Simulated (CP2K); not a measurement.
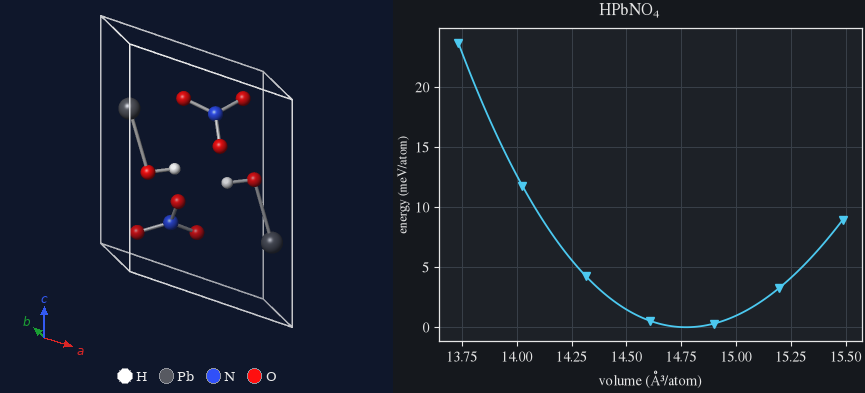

The figure shows the energy against volume for HPbNO₄, space group P2_1 (No. 4) (cell built by us, not taken from a database). The conventional cell is drawn beside the plot.

Starting cell:
```xyz
14
Lattice="4.1204 0.0000 0.0000 0.0026 6.4274 0.0000 0.0062 3.2716 7.7230" Properties=species:S:1:pos:R:3 pbc="T T T"
H     3.7271    3.0007    3.7727
H     1.6673    6.6979    3.9497
Pb    1.6309    4.2975    5.4621
Pb    3.6910    5.4011    2.2602
N     2.6145    1.9630    1.6010
N     0.5586    7.7363    6.1224
O     3.7468    3.8912    4.1989
O     2.2187    3.1495    1.5057
O     2.2047    1.0718    0.8188
O     3.4518    1.6401    2.5232
O     1.6864    5.8075    3.5235
O     0.1621    6.5501    6.2185
O     0.1492    8.6282    6.9041
O     1.3958    8.0582    5.1999
```

How it was computed, with CP2K 2026.2: DFT in Gaussian orbitals with a plane-wave density, no spin polarisation; energies at scaled volumes of the given cell, shape and fractions fixed, counted from the fit's minimum, third-order Birch-Murnaghan fit. Level: PBE.

- k mesh: 5×4×3
- occupations: Fermi–Dirac
- smearing width: 0.05 eV
- potentials: GTH PBE with SR DZVP basis
- density cutoff: 8163 eV
- program settings: ngrids 5, basis sets H DZVP-MOLOPT-SR-GTH-q1, basis sets Pb DZVP-MOLOPT-SR-GTH-q4, basis sets N DZVP-MOLOPT-SR-GTH-q5, basis sets O DZVP-MOLOPT-SR-GTH-q6

From this curve and the settings, what does the calculation give for the pressure at the same points?

The pressure falls from 7.80 GPa at volume 13.73 Å³/atom to −3.91 GPa at 15.49 Å³/atom, and changes sign near 14.78 Å³/atom.

```csv
volume (Å³/atom),pressure (GPa)
13.73,7.80
14.03,5.31
14.32,3.07
14.61,1.05
14.90,-0.78
15.19,-2.43
15.49,-3.91
```

Caveats: spin-orbit coupling left out, heavy elements; shape and atomic fractions are frozen while scaling, which makes layered, chain and framework solids too stiff.

Run time: a run of the PBE equation of state behind this (14 atoms in its input) took 2.1 min (wall time) on 6 threads of Intel Xeon 6975P-C (Granite Rapids). The host was shared with other jobs.
